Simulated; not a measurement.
# Vibrational modes of RbH

RbH (space group P6₃/mmc, No. 194), a = 4.955 Å and c = 5.889 Å. The arrows show how the atoms move in one of the vibrations at the zone centre; half a period later all arrows turn round. Modes computed with PBEsol by linear response (a plane-wave cutoff of 420 eV and 6 × 6 × 4 k-points), at the computed lattice constants.

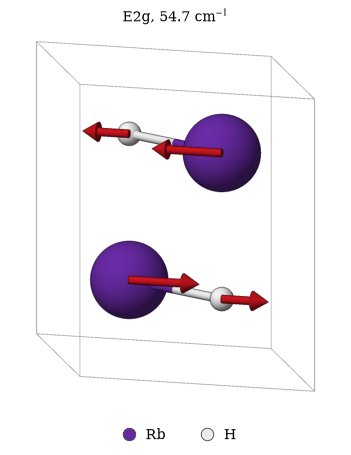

The E2g mode at 54.7 cm⁻¹ is twofold, so the motion can also point elsewhere; in it Rb has 99 % of the kinetic energy.

The structure was drawn up for calculations; no measured crystal of this kind stands behind it. Its layers are held together partly by dispersion forces, which PBEsol leaves out, so spacings and soft modes between them are uncertain.

Run time: 60 s on 4 threads of Intel Xeon Platinum 8488C (Sapphire Rapids), shared host (DFPT phonons and Raman tensors, PBEsol, RbH, 4 atoms, k-mesh 6×6×4, cutoff 420 eV).
